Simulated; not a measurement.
CHCl2 (charge −1): molecular dynamics (part 1 of 3)

- system: CHCl2, charge −1, SMILES Cl[CH-]Cl
- method: RKS PBE-D4/6-31G*

It belongs to a series of runs on one base structure; here: dynamics from the start.

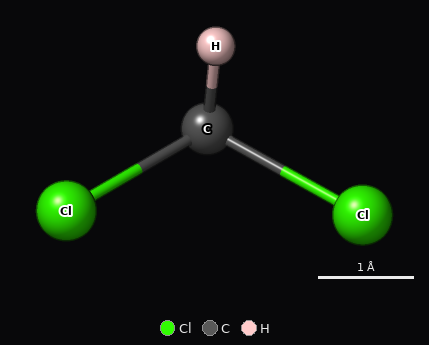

Figure 1. The structure as given in the input (ball-and-stick view, seen at a tilt). Bond lengths as drawn: C–Cl 1.98 Å and C–H 1.13 Å.

**Summary**

- outcome: finished
- mean temperature over the second half: 148 K
- trajectory: 166 steps, 166 fs
- ensemble: nve
- temperature in the input: 300.0 K
- time step: 1.0 fs
- potential energy (last step): −26085.2785 eV
- mean-field energy (last step): −26085.1852 eV
- largest force (length of the vector) (last step): 0.417 eV/Å
- hardware: 1 thread of AMD EPYC (Zen 3), 189 GiB of memory available, shared host
- wall time: 4.6 min
- peak memory: 0.093 GiB

**Notes**

So short a trajectory is not equilibrated.

**The input**
```yaml
crystal:
  periodic: [false, false, false]
  atoms:
    - { symbol: Cl, position_ang: [-1.595621, 0.391173, -0.498869] }
    - { symbol: C, position_ang: [0.350834, 0.037523, -0.524313] }
    - { symbol: Cl, position_ang: [0.635937, -1.336116, 0.870705] }
    - { symbol: H, position_ang: [0.60885, 0.90742, 0.152477] }
total_charge: -1
basis:
  gaussian: { orbitals: "6-31G*" }
hamiltonian:
  xc: pbe
  dispersion: d4
md:
  timestep: 1.0
  n_steps: 166
  ensemble: nve
  temperature: 300.0
  initial_velocities: maxwell_boltzmann
  seed: 932542
scf:
  lower_state_search: "off"
```

Launched with:
```bash
dft run input.yaml --threads 1 --pin off --max-ram 2048MiB --backend cpu --events-out ev --progress --plain --runs-dir out
```

**Output**
```
Engine: dft, x86_64-unknown-linux-gnu
Functional definition: PBE
  parameter kappa = 0.804
  parameter beta = 0.06672455060314922
  exchange = pbe_x(kappa = kappa, mu = beta*pi^2/3)
  correlation = pbe_c(beta = beta)
these checks for a lower state are left out or cut short: stability, starts, cluster_reference, orbital_swaps, neighbouring_geometries, increment
661 factors; their error is unknown
mean field evaluation 1: about -26084.0411 eV, gradient 2.1e1 eV
mean field evaluation 2: about -26080.9093 eV, gradient 3.5e1 eV
mean field evaluation 4: about -26085.2242 eV, gradient 1.9e0 eV
mean field evaluation 8: about -26085.2061 eV, gradient 4.5e-2 eV
mean field evaluation 16: about -26085.2061 eV, gradient 3.6e-6 eV
mean field -26085.20609047 eV, -958.6136426370 hartree, gradient 3.6e-6 eV, S^2 0.000000; 0 other end points of the search recorded, 0 dependent functions left out
the calculation of the forces begins
reference -26085.20611536 eV, -958.6136435516 hartree; 21, 21 occupied and 34, 34 virtual orbitals, 661 factors
md step     0: t =     0.00 fs  T =   300.0 K  F+E_penalty+E_count = -26085.29937855 eV  E_kin = 0.077556 eV  conserved = -26085.22182255 eV  (15 SCF iters)
these checks for a lower state are left out or cut short: stability, starts, cluster_reference, orbital_swaps, neighbouring_geometries, increment
661 factors; their error is unknown
mean field -26085.20450330 eV, -958.6135843097 hartree, gradient 1.9e-6 eV, S^2 0.000000; 0 other end points of the search recorded, 0 dependent functions left out
the calculation of the forces begins
reference -26085.20452819 eV, -958.6135852244 hartree; 21, 21 occupied and 34, 34 virtual orbitals, 661 factors
md step     1: t =     1.00 fs  T =   293.9 K  F+E_penalty+E_count = -26085.29776930 eV  E_kin = 0.075974 eV  conserved = -26085.22179510 eV  (20 SCF iters, 3 dispersion substeps)
[... from here on the SCF iterations and repeated set-up lines of each step are left out, up to the last step ...]
md step     2: t =     2.00 fs  T =   276.6 K  F+E_penalty+E_count = -26085.29326313 eV  E_kin = 0.071518 eV  conserved = -26085.22174546 eV  (20 SCF iters, 3 dispersion substeps)
md step     3: t =     3.00 fs  T =   251.1 K  F+E_penalty+E_count = -26085.28660851 eV  E_kin = 0.064922 eV  conserved = -26085.22168694 eV  (20 SCF iters, 3 dispersion substeps)
md step     4: t =     4.00 fs  T =   220.8 K  F+E_penalty+E_count = -26085.27871440 eV  E_kin = 0.057087 eV  conserved = -26085.22162728 eV  (20 SCF iters, 3 dispersion substeps)
md step     5: t =     5.00 fs  T =   189.4 K  F+E_penalty+E_count = -26085.27052308 eV  E_kin = 0.048953 eV  conserved = -26085.22156997 eV  (20 SCF iters, 3 dispersion substeps)
md step     6: t =     6.00 fs  T =   160.2 K  F+E_penalty+E_count = -26085.26294139 eV  E_kin = 0.041421 eV  conserved = -26085.22152045 eV  (21 SCF iters, 3 dispersion substeps)
md step     7: t =     7.00 fs  T =   136.4 K  F+E_penalty+E_count = -26085.25674946 eV  E_kin = 0.035262 eV  conserved = -26085.22148751 eV  (21 SCF iters, 3 dispersion substeps)
md step     8: t =     8.00 fs  T =   119.9 K  F+E_penalty+E_count = -26085.25246505 eV  E_kin = 0.030986 eV  conserved = -26085.22147857 eV  (21 SCF iters, 3 dispersion substeps)
md step     9: t =     9.00 fs  T =   111.1 K  F+E_penalty+E_count = -26085.25022795 eV  E_kin = 0.028733 eV  conserved = -26085.22149478 eV  (21 SCF iters, 3 dispersion substeps)
md step    10: t =    10.00 fs  T =   109.3 K  F+E_penalty+E_count = -26085.24978333 eV  E_kin = 0.028254 eV  conserved = -26085.22152931 eV  (21 SCF iters, 3 dispersion substeps)
md step    11: t =    11.00 fs  T =   112.2 K  F+E_penalty+E_count = -26085.25058551 eV  E_kin = 0.029014 eV  conserved = -26085.22157146 eV  (21 SCF iters, 3 dispersion substeps)
md step    12: t =    12.00 fs  T =   117.4 K  F+E_penalty+E_count = -26085.25196087 eV  E_kin = 0.030348 eV  conserved = -26085.22161324 eV  (21 SCF iters, 3 dispersion substeps)
md step    13: t =    13.00 fs  T =   122.2 K  F+E_penalty+E_count = -26085.25323757 eV  E_kin = 0.031587 eV  conserved = -26085.22165099 eV  (21 SCF iters, 3 dispersion substeps)
md step    14: t =    14.00 fs  T =   124.3 K  F+E_penalty+E_count = -26085.25380882 eV  E_kin = 0.032126 eV  conserved = -26085.22168264 eV  (20 SCF iters, 3 dispersion substeps)
md step    15: t =    15.00 fs  T =   121.8 K  F+E_penalty+E_count = -26085.25317800 eV  E_kin = 0.031476 eV  conserved = -26085.22170208 eV  (20 SCF iters, 3 dispersion substeps)
md step    16: t =    16.00 fs  T =   113.6 K  F+E_penalty+E_count = -26085.25105793 eV  E_kin = 0.029358 eV  conserved = -26085.22170005 eV  (20 SCF iters, 3 dispersion substeps)
md step    17: t =    17.00 fs  T =    99.9 K  F+E_penalty+E_count = -26085.24750764 eV  E_kin = 0.025836 eV  conserved = -26085.22167157 eV  (20 SCF iters, 3 dispersion substeps)
md step    18: t =    18.00 fs  T =    82.7 K  F+E_penalty+E_count = -26085.24299898 eV  E_kin = 0.021377 eV  conserved = -26085.22162212 eV  (20 SCF iters, 3 dispersion substeps)
md step    19: t =    19.00 fs  T =    64.8 K  F+E_penalty+E_count = -26085.23832507 eV  E_kin = 0.016759 eV  conserved = -26085.22156587 eV  (21 SCF iters, 3 dispersion substeps)
md step    20: t =    20.00 fs  T =    49.8 K  F+E_penalty+E_count = -26085.23438015 eV  E_kin = 0.012863 eV  conserved = -26085.22151736 eV  (21 SCF iters, 3 dispersion substeps)
md step    21: t =    21.00 fs  T =    40.4 K  F+E_penalty+E_count = -26085.23193643 eV  E_kin = 0.010452 eV  conserved = -26085.22148395 eV  (21 SCF iters, 3 dispersion substeps)
md step    22: t =    22.00 fs  T =    38.9 K  F+E_penalty+E_count = -26085.23153191 eV  E_kin = 0.010067 eV  conserved = -26085.22146462 eV  (21 SCF iters, 3 dispersion substeps)
md step    23: t =    23.00 fs  T =    46.5 K  F+E_penalty+E_count = -26085.23348034 eV  E_kin = 0.012023 eV  conserved = -26085.22145717 eV  (22 SCF iters, 3 dispersion substeps)
md step    24: t =    24.00 fs  T =    63.6 K  F+E_penalty+E_count = -26085.23789909 eV  E_kin = 0.016433 eV  conserved = -26085.22146572 eV  (21 SCF iters, 3 dispersion substeps)
md step    25: t =    25.00 fs  T =    89.5 K  F+E_penalty+E_count = -26085.24464058 eV  E_kin = 0.023140 eV  conserved = -26085.22150052 eV  (21 SCF iters, 3 dispersion substeps)
md step    26: t =    26.00 fs  T =   122.1 K  F+E_penalty+E_count = -26085.25314145 eV  E_kin = 0.031575 eV  conserved = -26085.22156633 eV  (21 SCF iters, 3 dispersion substeps)
md step    27: t =    27.00 fs  T =   157.5 K  F+E_penalty+E_count = -26085.26236583 eV  E_kin = 0.040715 eV  conserved = -26085.22165056 eV  (21 SCF iters, 3 dispersion substeps)
md step    28: t =    28.00 fs  T =   190.6 K  F+E_penalty+E_count = -26085.27100903 eV  E_kin = 0.049282 eV  conserved = -26085.22172686 eV  (20 SCF iters, 3 dispersion substeps)
md step    29: t =    29.00 fs  T =   217.1 K  F+E_penalty+E_count = -26085.27790151 eV  E_kin = 0.056129 eV  conserved = -26085.22177272 eV  (20 SCF iters, 3 dispersion substeps)
md step    30: t =    30.00 fs  T =   234.3 K  F+E_penalty+E_count = -26085.28235220 eV  E_kin = 0.060570 eV  conserved = -26085.22178260 eV  (20 SCF iters, 3 dispersion substeps)
md step    31: t =    31.00 fs  T =   241.6 K  F+E_penalty+E_count = -26085.28422574 eV  E_kin = 0.062458 eV  conserved = -26085.22176763 eV  (20 SCF iters, 3 dispersion substeps)
md step    32: t =    32.00 fs  T =   239.9 K  F+E_penalty+E_count = -26085.28377038 eV  E_kin = 0.062028 eV  conserved = -26085.22174268 eV  (20 SCF iters, 3 dispersion substeps)
md step    33: t =    33.00 fs  T =   230.8 K  F+E_penalty+E_count = -26085.28138933 eV  E_kin = 0.059675 eV  conserved = -26085.22171432 eV  (20 SCF iters, 3 dispersion substeps)
md step    34: t =    34.00 fs  T =   216.1 K  F+E_penalty+E_count = -26085.27753949 eV  E_kin = 0.055861 eV  conserved = -26085.22167812 eV  (20 SCF iters, 3 dispersion substeps)
md step    35: t =    35.00 fs  T =   197.9 K  F+E_penalty+E_count = -26085.27279971 eV  E_kin = 0.051173 eV  conserved = -26085.22162693 eV  (20 SCF iters, 3 dispersion substeps)
md step    36: t =    36.00 fs  T =   179.5 K  F+E_penalty+E_count = -26085.26798038 eV  E_kin = 0.046417 eV  conserved = -26085.22156357 eV  (21 SCF iters, 3 dispersion substeps)
md step    37: t =    37.00 fs  T =   164.6 K  F+E_penalty+E_count = -26085.26407120 eV  E_kin = 0.042563 eV  conserved = -26085.22150846 eV  (21 SCF iters, 3 dispersion substeps)
md step    38: t =    38.00 fs  T =   156.4 K  F+E_penalty+E_count = -26085.26192564 eV  E_kin = 0.040437 eV  conserved = -26085.22148905 eV  (21 SCF iters, 3 dispersion substeps)
md step    39: t =    39.00 fs  T =   156.0 K  F+E_penalty+E_count = -26085.26184388 eV  E_kin = 0.040326 eV  conserved = -26085.22151821 eV  (21 SCF iters, 3 dispersion substeps)
md step    40: t =    40.00 fs  T =   161.7 K  F+E_penalty+E_count = -26085.26338313 eV  E_kin = 0.041802 eV  conserved = -26085.22158139 eV  (21 SCF iters, 3 dispersion substeps)
md step    41: t =    41.00 fs  T =   169.9 K  F+E_penalty+E_count = -26085.26557677 eV  E_kin = 0.043928 eV  conserved = -26085.22164902 eV  (20 SCF iters, 3 dispersion substeps)
md step    42: t =    42.00 fs  T =   176.7 K  F+E_penalty+E_count = -26085.26738806 eV  E_kin = 0.045690 eV  conserved = -26085.22169844 eV  (20 SCF iters, 3 dispersion substeps)
md step    43: t =    43.00 fs  T =   179.2 K  F+E_penalty+E_count = -26085.26806091 eV  E_kin = 0.046335 eV  conserved = -26085.22172548 eV  (20 SCF iters, 3 dispersion substeps)
md step    44: t =    44.00 fs  T =   175.8 K  F+E_penalty+E_count = -26085.26718881 eV  E_kin = 0.045451 eV  conserved = -26085.22173796 eV  (20 SCF iters, 3 dispersion substeps)
md step    45: t =    45.00 fs  T =   165.8 K  F+E_penalty+E_count = -26085.26459435 eV  E_kin = 0.042852 eV  conserved = -26085.22174202 eV  (20 SCF iters, 3 dispersion substeps)
md step    46: t =    46.00 fs  T =   148.9 K  F+E_penalty+E_count = -26085.26023154 eV  E_kin = 0.038498 eV  conserved = -26085.22173348 eV  (19 SCF iters, 3 dispersion substeps)
md step    47: t =    47.00 fs  T =   125.9 K  F+E_penalty+E_count = -26085.25424934 eV  E_kin = 0.032549 eV  conserved = -26085.22170007 eV  (19 SCF iters, 3 dispersion substeps)
md step    48: t =    48.00 fs  T =    98.8 K  F+E_penalty+E_count = -26085.24718087 eV  E_kin = 0.025547 eV  conserved = -26085.22163360 eV  (19 SCF iters, 3 dispersion substeps)
md step    49: t =    49.00 fs  T =    71.7 K  F+E_penalty+E_count = -26085.24006686 eV  E_kin = 0.018523 eV  conserved = -26085.22154365 eV  (21 SCF iters, 3 dispersion substeps)
md step    50: t =    50.00 fs  T =    49.7 K  F+E_penalty+E_count = -26085.23430343 eV  E_kin = 0.012843 eV  conserved = -26085.22146010 eV  (21 SCF iters, 3 dispersion substeps)
md step    51: t =    51.00 fs  T =    37.8 K  F+E_penalty+E_count = -26085.23118670 eV  E_kin = 0.009771 eV  conserved = -26085.22141589 eV  (21 SCF iters, 3 dispersion substeps)
md step    52: t =    52.00 fs  T =    38.6 K  F+E_penalty+E_count = -26085.23140918 eV  E_kin = 0.009985 eV  conserved = -26085.22142431 eV  (21 SCF iters, 3 dispersion substeps)
md step    53: t =    53.00 fs  T =    51.8 K  F+E_penalty+E_count = -26085.23485095 eV  E_kin = 0.013379 eV  conserved = -26085.22147225 eV  (21 SCF iters, 3 dispersion substeps)
md step    54: t =    54.00 fs  T =    74.4 K  F+E_penalty+E_count = -26085.24077128 eV  E_kin = 0.019236 eV  conserved = -26085.22153508 eV  (21 SCF iters, 3 dispersion substeps)
md step    55: t =    55.00 fs  T =   102.8 K  F+E_penalty+E_count = -26085.24818234 eV  E_kin = 0.026587 eV  conserved = -26085.22159571 eV  (21 SCF iters, 3 dispersion substeps)
md step    56: t =    56.00 fs  T =   133.3 K  F+E_penalty+E_count = -26085.25611705 eV  E_kin = 0.034467 eV  conserved = -26085.22165002 eV  (21 SCF iters, 3 dispersion substeps)
md step    57: t =    57.00 fs  T =   162.5 K  F+E_penalty+E_count = -26085.26369949 eV  E_kin = 0.042000 eV  conserved = -26085.22169941 eV  (20 SCF iters, 3 dispersion substeps)
md step    58: t =    58.00 fs  T =   187.2 K  F+E_penalty+E_count = -26085.27012967 eV  E_kin = 0.048389 eV  conserved = -26085.22174040 eV  (20 SCF iters, 3 dispersion substeps)
md step    59: t =    59.00 fs  T =   204.9 K  F+E_penalty+E_count = -26085.27473600 eV  E_kin = 0.052974 eV  conserved = -26085.22176245 eV  (20 SCF iters, 3 dispersion substeps)
md step    60: t =    60.00 fs  T =   214.2 K  F+E_penalty+E_count = -26085.27713834 eV  E_kin = 0.055384 eV  conserved = -26085.22175439 eV  (20 SCF iters, 3 dispersion substeps)
md step    61: t =    61.00 fs  T =   215.5 K  F+E_penalty+E_count = -26085.27742433 eV  E_kin = 0.055710 eV  conserved = -26085.22171450 eV  (20 SCF iters, 3 dispersion substeps)
md step    62: t =    62.00 fs  T =   210.9 K  F+E_penalty+E_count = -26085.27617844 eV  E_kin = 0.054522 eV  conserved = -26085.22165625 eV  (20 SCF iters, 3 dispersion substeps)
md step    63: t =    63.00 fs  T =   203.8 K  F+E_penalty+E_count = -26085.27427772 eV  E_kin = 0.052675 eV  conserved = -26085.22160230 eV  (21 SCF iters, 3 dispersion substeps)
md step    64: t =    64.00 fs  T =   197.2 K  F+E_penalty+E_count = -26085.27254853 eV  E_kin = 0.050979 eV  conserved = -26085.22156960 eV  (21 SCF iters, 3 dispersion substeps)
md step    65: t =    65.00 fs  T =   193.2 K  F+E_penalty+E_count = -26085.27150174 eV  E_kin = 0.049942 eV  conserved = -26085.22156005 eV  (21 SCF iters, 3 dispersion substeps)
md step    66: t =    66.00 fs  T =   192.3 K  F+E_penalty+E_count = -26085.27128987 eV  E_kin = 0.049725 eV  conserved = -26085.22156533 eV  (22 SCF iters, 3 dispersion substeps)
md step    67: t =    67.00 fs  T =   194.4 K  F+E_penalty+E_count = -26085.27182871 eV  E_kin = 0.050252 eV  conserved = -26085.22157706 eV  (21 SCF iters, 3 dispersion substeps)
md step    68: t =    68.00 fs  T =   198.5 K  F+E_penalty+E_count = -26085.27292261 eV  E_kin = 0.051329 eV  conserved = -26085.22159365 eV  (21 SCF iters, 3 dispersion substeps)
md step    69: t =    69.00 fs  T =   203.8 K  F+E_penalty+E_count = -26085.27429286 eV  E_kin = 0.052675 eV  conserved = -26085.22161750 eV  (21 SCF iters, 3 dispersion substeps)
md step    70: t =    70.00 fs  T =   208.5 K  F+E_penalty+E_count = -26085.27554617 eV  E_kin = 0.053898 eV  conserved = -26085.22164812 eV  (21 SCF iters, 3 dispersion substeps)
md step    71: t =    71.00 fs  T =   210.8 K  F+E_penalty+E_count = -26085.27618263 eV  E_kin = 0.054504 eV  conserved = -26085.22167908 eV  (20 SCF iters, 3 dispersion substeps)
md step    72: t =    72.00 fs  T =   208.9 K  F+E_penalty+E_count = -26085.27569738 eV  E_kin = 0.053998 eV  conserved = -26085.22169981 eV  (20 SCF iters, 3 dispersion substeps)
md step    73: t =    73.00 fs  T =   201.3 K  F+E_penalty+E_count = -26085.27374252 eV  E_kin = 0.052040 eV  conserved = -26085.22170248 eV  (20 SCF iters, 3 dispersion substeps)
```
